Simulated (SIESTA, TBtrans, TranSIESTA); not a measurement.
# Transport through 7 atomic layers of AlP(001), P-terminated, between Al(100) leads (relaxed at zero bias, lead layers held), part 4 of 4

A study of how the conductance of 7 atomic layers of AlP(001), P-terminated, between Al(100) leads (relaxed at zero bias, lead layers held) changes with the level of theory. The current runs along the third cell vector; the first and last atoms are layers of the leads.

SIESTA 5.4.2, TranSIESTA 5.4.2 and TBtrans 5.4.2; PBE, numerical atomic orbitals (DZP), PseudoDojo norm-conserving files converted to PSML; other levels are named step by step (the session's first sound run).

So far, conductance (G₀): step 5 (transmission at zero bias) 0.0722; step 7 (case periodic cell) 0.0712; step 9 (case basis SZP, periodic cell) 0.0622; step 11 (LDA PseudoDojo norm-conserving, case functional LDA, periodic …) 0.0815.

## 13. T(E) at 0 V

This step: PBE, numerical atomic orbitals (DZP), PseudoDojo norm-conserving files converted to PSML; Hamiltonian of the periodic cell between leads' self-energies (TBtrans 5.4.2).

File TBT.fdf:

```
TS.Voltage 0 eV
TBT.HS DEV.TSHS
%block TBT.k
  24 0 0 0.0
  0 24 0 0.0
  0 0 1 0.0
%endblock TBT.k
%block TBT.Contour.line
  from -0.62 eV to 0.62 eV
  delta 0.04 eV
  method mid-rule
%endblock TBT.Contour.line
TBT.T.Bulk true
TBT.DOS.Gf true
TBT.T.Eig 0
TBT.Elecs.Eta 0.0001 eV
%include DEV.fdf
```

Command:

```
$ OMP_NUM_THREADS=1 mpirun -n 4 tbtrans TBT.fdf > dense.tbt0.out
```

The log of the run:

```text
[set-up: chosen lines alone; mixer, timer, moment and ruler lines and repeats of a warning are left out throughout]
                           *  WELCOME TO TBtrans  *
reinit: Reading from file TBT.fdf
reinit: System Label: DEV
tbt: Number of transport k-points = 290
tbt: Electronic temperature (reference)             =  300.0000 K
tbt: No applied bias
tbt:           >> Electrodes <<
tbt: >> Left
tbt:   Chemical shift                               =    0.000000 eV
tbt:   Electronic temperature                       =  300.000000 K
[...]
tbt:   Electronic temperature                       =  300.000000 K
tbt:   Electrode self-energy imaginary Eta          =  0.1000E-03 eV
ts:              >> TBtrans contour <<
 Left principal cell is perfect!
 Right principal cell is perfect!
Region (17): [A]-device
  [ 9 -- 25 ]
  [ 1 -- 8 ]
  [ 9 -- 14 ]
  [ 26 -- 33 ]
  [ 19 -- 25 ]
Region (3): [TRI] device region
tbt: [memory] sum of electrode and sparse: 23.436 MB
tbt: Estimated file size of DEV.TBT.nc: 14.830 MB
[...]
Currents (ensure entire Fermi function window):
Left -> Right, V [V] / I [A]:  0.00000     V /  0.00000     A
Left -> Right, V [V] / P [W]:  0.00000     V /  0.00000     W
```

Run time: 5.3 min. Hardware: 4 MPI ranks of Arm Neoverse V2, shared host; peak memory 0.27 GiB.

One spin. The transmission by energy, zero at the Fermi level:

| energy (eV) | transmission |
| --- | --- |
| -0.600 | 0.0501 |
| -0.520 | 0.0441 |
| -0.400 | 0.0463 |
| -0.320 | 0.0552 |
| -0.240 | 0.0654 |
| -0.120 | 0.0675 |
| -0.040 | 0.0727 |
| 0.000 | 0.0709 |
| 0.040 | 0.0751 |
| 0.120 | 0.0851 |
| 0.240 | 0.118 |
| 0.320 | 0.150 |
| 0.400 | 0.182 |
| 0.520 | 0.236 |
| 0.600 | 0.269 |

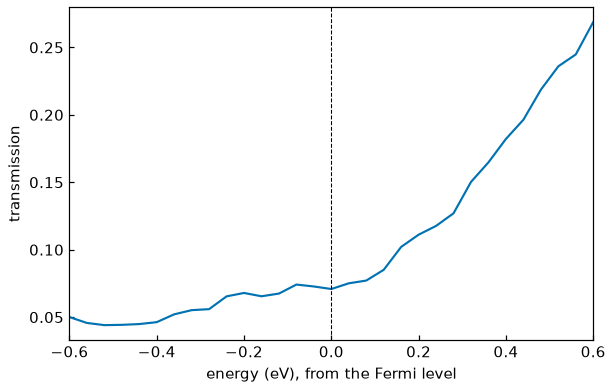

Transmission against energy.

The conductance is 0.0733 G0, 1.5 % over that of the case PBE, DZP. Per area that is a resistance of 0.0288 Ω µm².

## 14. Levels compared

This step: transmission of one junction over levels of basis, functional and code, with cost (SIESTA post-processed).

The levels are set side by side. They share one geometry, unless a row names other leads, so they differ by the settings that each row names.

Times from shared hosts. Ladder, by row:

| level | program | T at E_F, sum over listed spins | conductance (G0) | r.m.s. of T(E) from the first row | core-minutes, all zero-bias steps |
| --- | --- | --- | --- | --- | --- |
| PBE, DZP | TBtrans | 0.0709 | 0.07219 | 0 | 54.67 |
| periodic cell | TBtrans | 0.06926 | 0.0712 | 0.007184 | 14.78 |
| basis SZP, periodic cell | TBtrans | 0.06052 | 0.06222 | 0.01489 | 8.13 |
| functional LDA, periodic cell | TBtrans | 0.07912 | 0.08148 | 0.02139 | 16.7 |
| periodic cell, transverse k mesh 24×24 | TBtrans | 0.07086 | 0.07327 | 0.009098 | 32.16 |

1e-10 stands for smaller values and for energies where a level's lead has no channel. Transmission against energy, zero at the Fermi level:

| energy (eV) | PBE, DZP | periodic cell | basis SZP, periodic cell | functional LDA, periodic cell | periodic cell, transverse k mesh … |
| --- | --- | --- | --- | --- | --- |
| -0.600 | 0.0433 | 0.0400 | 0.0354 | 0.0454 | 0.0501 |
| -0.520 | 0.0424 | 0.0415 | 0.0369 | 0.0474 | 0.0441 |
| -0.400 | 0.0460 | 0.0450 | 0.0433 | 0.0509 | 0.0463 |
| -0.320 | 0.0526 | 0.0522 | 0.0422 | 0.0576 | 0.0552 |
| -0.200 | 0.0889 | 0.0763 | 0.0699 | 0.0835 | 0.0679 |
| -0.120 | 0.0696 | 0.0772 | 0.0643 | 0.0818 | 0.0675 |
| 0.000 | 0.0709 | 0.0693 | 0.0605 | 0.0791 | 0.0709 |
| 0.120 | 0.0776 | 0.0853 | 0.0710 | 0.0974 | 0.0851 |
| 0.200 | 0.0973 | 0.0975 | 0.0820 | 0.112 | 0.111 |
| 0.320 | 0.138 | 0.151 | 0.127 | 0.168 | 0.150 |
| 0.400 | 0.164 | 0.168 | 0.142 | 0.190 | 0.182 |
| 0.480 | 0.211 | 0.220 | 0.183 | 0.247 | 0.219 |
| 0.600 | 0.272 | 0.272 | 0.243 | 0.305 | 0.269 |

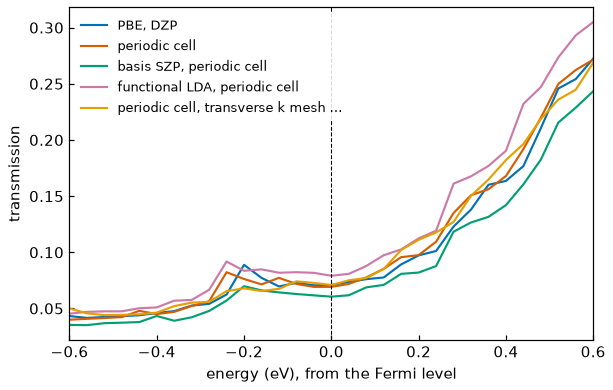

Transmission, plotted against energy.

## 15. Summary of results

```json
{
 "conductance, PBE, DZP": "0.0722 G₀",
 "conductance, periodic cell": "0.0712 G₀",
 "conductance, basis SZP, periodic cell": "0.0622 G₀",
 "conductance, functional LDA, periodic cell": "0.0815 G₀",
 "conductance, periodic cell, transverse k mesh 24×24": "0.0733 G₀",
 "largest force component left on a free atom in the relaxation shown, at its settings": "0.0581 eV/Å"
}
```

The conductance is 0.0722 G0 by PBE, DZP and spans 0.0622 (basis SZP, periodic cell) to 0.0815 G0 (functional LDA, periodic cell) over the 5 levels of the ladder counted here; side tests aren't counted. So the choice matters moderately. In the case PBE, DZP the junction passes 2.2 % of what the lead's channels allow. Among rungs that give a conductance the cost spans 8.1 to 55 core-minutes on shared hosts, where costs within about 30 % count as alike and the number of cycles enters too; among the ladder's rungs the cheapest within 10 % of the conductance by PBE, DZP is periodic cell, a match at the Fermi level that need not hold over the whole curve. T(E) is not on one transverse mesh throughout (12×12 and 24×24), so differences between cases hold the meshes' errors too. TranSIESTA warns that the electrodes have fewer than the 20 k-points along the current that it recommends. The first level has open boundaries; rungs on a periodic cell are best compared with each other, since against an open run the change of boundary enters too. The barrier is strained to the lead's lattice, with one termination and registry; semilocal functionals give it too small a gap. Of the session's 17 records, 4 are not shown: repeated electrode runs and relaxations, cycles of the same form as earlier ones, some side tests of settings, or summaries that rest on unsound runs.

[Logs are printed without paths, hosts, clocks, repeated set-up lines and the standing remarks that a program may print on its own settings, such as how far it seeks lower states.]

[Hosts, paths, dates, database ids (printed as entryN), source tags and the programs' standing remarks are cut or masked in the printed files.]

[The hand estimate by Mott's formula is printed only where it lies within 25 % of the full integral.]
